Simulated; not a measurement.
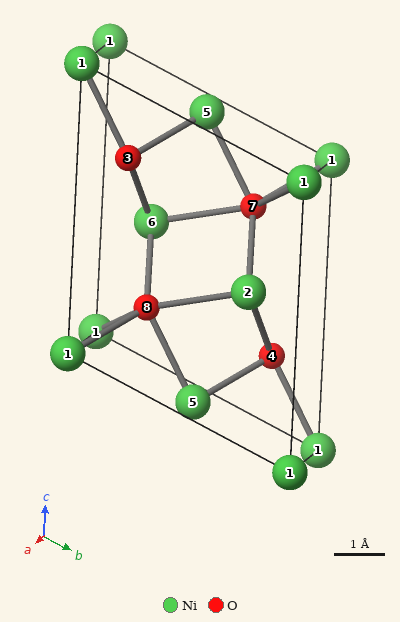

The input geometry (ball-and-stick view of the reduced cell, seen slightly off an axis; atoms are numbered from 1 in the order of the input). An atom can appear more than once, as a periodic image.

**NiO: single-point calculation (part 1 of 2)**

The run: single-point calculation of NiO (P6₃/mmc, 8 atoms in the cell). Method and program: DFT PBE+U, scalar-relativistic, plane waves, PAW, Ueff = 6.2 eV on Ni d, spin-polarised.

The structure was built on a prototype by a generator; it need not be a known phase. It belongs to a series of runs on one base structure; here: coarse mesh, to find the state of the open shells. Figures and captions count atoms from 1; the log counts them from 0 in places.

## Input
```yaml
crystal:
  lattice:
    - [2.9605536716, 0.0, 0.0]
    - [-1.4802768358, 2.5639146889, 5.1128099441]
    - [0.0, 0.0, 10.2256198882]
  atoms:
    - { symbol: Ni, position: [0.0, 0.0, 0.0], spin: 2.0 }
    - { symbol: Ni, position: [0.0, 0.0, 0.25], spin: 2.0 }
    - { symbol: O, position: [0.3333333333, 0.6666666667, 0.7916666651] }
    - { symbol: O, position: [0.6666666667, 0.3333333333, 0.2083333349] }
    - { symbol: Ni, position: [0.0, 0.0, 0.5], spin: 2.0 }
    - { symbol: Ni, position: [0.0, 0.0, 0.75], spin: 2.0 }
    - { symbol: O, position: [0.3333333333, 0.6666666667, 0.2916666651] }
    - { symbol: O, position: [0.6666666667, 0.3333333333, 0.7083333349] }
basis:
  ecutwfc: 420
  ecutrho_ratio: 4
kpoints:
  mp_grid: { grid: [5, 5, 5] }
hamiltonian:
  xc: pbe
  hubbard: { sites: [{ species: Ni, l: d, u_eff: 6.2 }] }
scf:
  occupations: { method: gaussian, width: 0.05 }
output:
  forces: true
  stress: true
  eigenvalues: true
  populations: true
  hubbard: { sites: [{ species: Ni, l: d }] }
magnetization:
  spin_polarized: true
```

Command:
```bash
dft run input.yaml --threads 2 --pin off --max-ram 2662MiB --backend cpu --events-out ev --progress --plain --runs-dir out
```

## The program's output
```
Ni: projections on atomic orbitals take those of the free atom [Ne] 3s2 3p6 3d8 4s2, of charge +0.00 (hamiltonian.pseudopotentials.projection_atoms); the dataset's partial waves leave at most 1.6e-6 of an orbital's norm unspanned inside its sphere
O: projections on atomic orbitals take those of the free atom [He] 2s2 2p4, of charge +0.00 (hamiltonian.pseudopotentials.projection_atoms); the dataset's partial waves leave at most 1.9e-8 of an orbital's norm unspanned inside its sphere
Engine: dft, aarch64-unknown-linux-gnu
Pseudopotentials: kind: paw
Pseudopotential: Ni, paw, valence charge 18, recommended cutoff 420 eV (normal), Ni.paw
Pseudopotential: O, paw, valence charge 6, recommended cutoff 420 eV (normal), O.paw
Functional definition: PBE
  parameter kappa = 0.804
  parameter beta = 0.06672455060314922
  exchange = pbe_x(kappa = kappa, mu = beta*pi^2/3)
  correlation = pbe_c(beta = beta)
Crystal: 8 atoms, lattice volume = 77.619 Å³
Basis set: ecut = 420 eV, 1505 PW (Γ), exchange–correlation on 40×80×144 points (8 copies of the dense FFT grid, shifted against one another)
Bands: 63, of which v1, the nominal top of the filled ones, is band 48 counted from 1 (47 counted from 0)
Symmetry: 16 space group operations
Space group: P63/mmc (ITA 194), of the structure as read, at distance tolerance 4.3e-5 Å
Magnetic group: BNS 194.263 (UNI 1493), of the structure as read, at distance tolerance 4.3e-5 Å
k-points: 27 of 125
Non-local potential: Ni, projectors of the file, l = 0: 3, l = 1: 2, l = 2: 3, l = 3: 1
Non-local potential: O, projectors of the file, l = 0: 2, l = 1: 2, l = 2: 1
PAW form: soft (Blöchl's): semilocal exchange-correlation on the pseudo side does not see the compensation charge
PAW one-centre angular grid: Ni, 590 points (default); XC on 64 Gauss nodes
PAW one-centre angular grid: O, 110 points (default); XC on 64 Gauss nodes
Initial density: superposition of atomic densities (chi_scale 0.1, normalization cell, long waves kept (reshape's long-wave potential 0.00 eV rms))
Starting moments: Σ|m| = 8 μB on 4 of 8 sites
Initial wavefunctions: pseudopotential atomic-orbital guess
Functional: x = pbe(κ = 0.804, μ = 0.2195149727645171), c = pbe(β = 0.06672455060314922)
SCF iter   1: F=—  HF=-25625.405116 eV  |F-HF|=—  |Δ(HF+E_count)|=         —  Δρ=4.10e-1 (↑1.15e-1 ↓4.10e-1)  dr2=1.51e2  dr2_m=2.14e1  M=1.825 μB ∫|m|=1.850 μB  β_m=0.30  ethr=3.10e-3  ⟨swp⟩=5.4  Hψ=11363  notcnv=0  defer=3
preconditioner: auto → Kerker (q_TF=auto, 2.827 Å⁻¹)  [metal: Δε(μ)=0.031 eV  Ē_g=14.173 eV  σ=0.050 eV  W_gap=0.32  n_scr=38 (ndim 8)  ℏωp=33.7 eV  f_vac=0.000  D(μ)=3.80/eV (n_scr^D=38)]
spin=Collinear: Kerker preconditioning applied to the charge; magnetization (m = ρ↑ − ρ↓) channel mixes plain (no charge-response kernel on spin).
SCF iter   2: F=—  HF=-25610.010698 eV  |F-HF|=—  |Δ(HF+E_count)|=    1.54e1  Δρ=9.37e-2 (↑6.72e-2 ↓9.37e-2)  dr2=4.47e0  dr2_m=2.07e0  M=7.990 μB ∫|m|=7.993 μB  β_m=1.00  ethr=3.10e-3  ⟨swp⟩=4.0  Hψ=8145  notcnv=0  defer=491
SCF iter   3: F=—  HF=-25611.009183 eV  |F-HF|=—  |Δ(HF+E_count)|=   9.98e-1  Δρ=4.69e-2 (↑3.59e-2 ↓4.69e-2)  dr2=1.30e0  dr2_m=1.80e-1  M=7.989 μB ∫|m|=8.039 μB  β_m=0.30  ethr=3.10e-3  ⟨swp⟩=2.8  Hψ=6372  notcnv=0  defer=454
SCF iter   4: F=—  HF=-25613.984147 eV  |F-HF|=—  |Δ(HF+E_count)|=    2.97e0  Δρ=2.44e-2 (↑1.54e-2 ↓2.44e-2)  dr2=4.64e-1  dr2_m=1.07e-1  M=8.000 μB ∫|m|=8.044 μB  β_m=1.00  ethr=1.35e-3  ⟨swp⟩=2.6  Hψ=6760  notcnv=0  defer=460
SCF iter   5: F=—  HF=-25615.619803 eV  |F-HF|=—  |Δ(HF+E_count)|=    1.64e0  Δρ=2.09e-2 (↑7.82e-3 ↓2.09e-2)  dr2=1.66e-1  dr2_m=1.23e-1  M=8.000 μB ∫|m|=8.073 μB  β_m=1.00  ethr=4.83e-4  ⟨swp⟩=2.3  Hψ=4713  notcnv=0  defer=457
SCF iter   6: F=—  HF=-25616.800103 eV  |F-HF|=—  |Δ(HF+E_count)|=    1.18e0  Δρ=2.00e-2 (↑7.11e-3 ↓2.00e-2)  dr2=4.08e-1  dr2_m=3.48e-2  M=8.000 μB ∫|m|=8.072 μB  β_m=1.00  ethr=1.73e-4  ⟨swp⟩=3.2  Hψ=6389  notcnv=0  defer=450
SCF iter   7: F=—  HF=-25617.407652 eV  |F-HF|=—  |Δ(HF+E_count)|=   6.08e-1  Δρ=3.87e-3 (↑2.54e-3 ↓3.87e-3)  dr2=1.78e-2  dr2_m=8.67e-4  M=8.000 μB ∫|m|=8.057 μB  β_m=1.00  ethr=1.73e-4  ⟨swp⟩=2.4  Hψ=5023  notcnv=0  defer=447
SCF iter   8: F=—  HF=-25617.849387 eV  |F-HF|=—  |Δ(HF+E_count)|=   4.42e-1  Δρ=8.24e-3 (↑2.84e-3 ↓8.24e-3)  dr2=7.86e-2  dr2_m=6.28e-3  M=8.000 μB ∫|m|=8.055 μB  β_m=1.00  ethr=1.85e-5  ⟨swp⟩=2.1  Hψ=5778  notcnv=0  defer=447
SCF iter   9: F=—  HF=-25618.092388 eV  |F-HF|=—  |Δ(HF+E_count)|=   2.43e-1  Δρ=8.31e-3 (↑4.40e-3 ↓8.31e-3)  dr2=1.07e-1  dr2_m=2.99e-3  M=8.000 μB ∫|m|=8.052 μB  β_m=1.00  ethr=1.85e-5  ⟨swp⟩=2.3  Hψ=4245  notcnv=0  defer=447
SCF iter  10: F=—  HF=-25618.337808 eV  |F-HF|=—  |Δ(HF+E_count)|=   2.45e-1  Δρ=1.95e-2 (↑1.08e-2 ↓1.95e-2)  dr2=6.31e-1  dr2_m=1.42e-2  M=8.000 μB ∫|m|=8.039 μB  β_m=0.30  ethr=1.85e-5  ⟨swp⟩=3.0  Hψ=7519  notcnv=0  defer=447
Mixer restart at iter 10: flushing history
spin-set hold released at iteration 10 (site moments contracting): the magnetisation degrees of freedom join the quasi-Newton model from the next iteration; the mixer history was flushed
SCF iter  11: F=—  HF=-25618.292766 eV  |F-HF|=—  |Δ(HF+E_count)|=   4.50e-2  Δρ=4.67e-3 (↑4.67e-3 ↓4.67e-3)  dr2=7.77e-2  dr2_m=3.78e-5  M=8.000 μB ∫|m|=8.044 μB  β_m=0.40  ethr=1.85e-5  ⟨swp⟩=2.4  Hψ=6839  notcnv=0  defer=449
SCF iter  12: F=—  HF=-25618.338948 eV  |F-HF|=—  |Δ(HF+E_count)|=   4.62e-2  Δρ=2.98e-3 (↑2.98e-3 ↓2.63e-3)  dr2=6.87e-3  dr2_m=3.31e-3  M=8.000 μB ∫|m|=8.045 μB  β_m=0.63  ethr=1.85e-5  ⟨swp⟩=2.1  Hψ=4830  notcnv=0  defer=449
SCF iter  13: F=—  HF=-25618.376347 eV  |F-HF|=—  |Δ(HF+E_count)|=   3.74e-2  Δρ=4.33e-3 (↑1.14e-3 ↓4.33e-3)  dr2=9.86e-3  dr2_m=3.15e-3  M=8.000 μB ∫|m|=8.043 μB  β_m=0.71  ethr=7.16e-6  ⟨swp⟩=2.1  Hψ=5873  notcnv=0  defer=449
SCF iter  14: F=—  HF=-25618.377434 eV  |F-HF|=—  |Δ(HF+E_count)|=   1.09e-3  Δρ=1.60e-3 (↑2.60e-4 ↓1.60e-3)  dr2=1.50e-3  dr2_m=5.59e-4  M=8.000 μB ∫|m|=8.041 μB  β_m=0.85  ethr=7.16e-6  ⟨swp⟩=2.1  Hψ=4978  notcnv=0  defer=449
SCF iter  15: F=—  HF=-25618.377488 eV  |F-HF|=—  |Δ(HF+E_count)|=   5.43e-5  Δρ=3.79e-4 (↑1.55e-4 ↓3.79e-4)  dr2=5.60e-5  dr2_m=1.94e-5  M=8.000 μB ∫|m|=8.039 μB  β_m=0.93  ethr=1.56e-6  ⟨swp⟩=2.0  Hψ=4432  notcnv=0  defer=449
SCF iter  16: F=—  HF=-25618.377609 eV  |F-HF|=—  |Δ(HF+E_count)|=   1.20e-4  Δρ=1.83e-4 (↑3.30e-5 ↓1.83e-4)  dr2=1.23e-5  dr2_m=5.02e-6  M=8.000 μB ∫|m|=8.039 μB  β_m=0.96  ethr=5.84e-8  ⟨swp⟩=2.1  Hψ=5455  notcnv=0  defer=449
SCF iter  17: F=—  HF=-25618.377637 eV  |F-HF|=—  |Δ(HF+E_count)|=   2.86e-5  Δρ=6.78e-5 (↑2.62e-5 ↓6.78e-5)  dr2=1.79e-6  dr2_m=7.18e-7  M=8.000 μB ∫|m|=8.039 μB  β_m=0.98  ethr=1.29e-8  ⟨swp⟩=2.2  Hψ=5446  notcnv=0  defer=449
SCF iter  18: F=—  HF=-25618.377641 eV  |F-HF|=—  |Δ(HF+E_count)|=   4.18e-6  Δρ=1.10e-5 (↑8.35e-6 ↓1.10e-5)  dr2=2.48e-7  dr2_m=1.71e-8  M=8.000 μB ∫|m|=8.039 μB  β_m=0.99  ethr=1.86e-9  ⟨swp⟩=2.0  Hψ=5536  notcnv=0  defer=449
SCF iter  19: F=-25618.377641 eV  HF=-25618.377641 eV  |F-HF|=1.24e-8  |Δ(HF+E_count)|=   2.44e-8  Δρ=3.35e-6 (↑2.41e-6 ↓3.35e-6)  dr2=2.09e-8  dr2_m=1.07e-9  M=8.000 μB ∫|m|=8.039 μB  ethr=1.04e-10  ⟨swp⟩=9.4  Hψ=14511  notcnv=0
SCF 1 converged in 19 iterations: F = -25618.377641 eV  dr2 = 2.09e-8
  greatest PAW one-centre occupation: 1.002 electrons in one spin orbital (limit 2), on the Ni atom at site 4 (counted from 0), in its partial waves of l = 1
Symmetry: 8 space group operations
k-points: 39 of 125
Initial density: read from a saved state, or passed on in memory by an earlier SCF of this step, an earlier step, the calling program or the single point that the run made first
Starting moments: Σ|m| = 8 μB on 4 of 8 sites; this step starts from the density that it was given
Initial wavefunctions: those read from a saved state, or passed on in memory by an earlier step or the calling program
iter 1 solved again at ethr=2.17e-11 eV; its pass at ethr=1.04e-6 eV (dr2=2.09e-8 eV) is discarded
```

The PBE+U single point behind this (8 atoms in its input) needed 30 s (wall time) on 2 threads of Arm Neoverse V1, with a peak memory of 0.95 GiB. The host was shared, so the time is rough. The program was a development build.
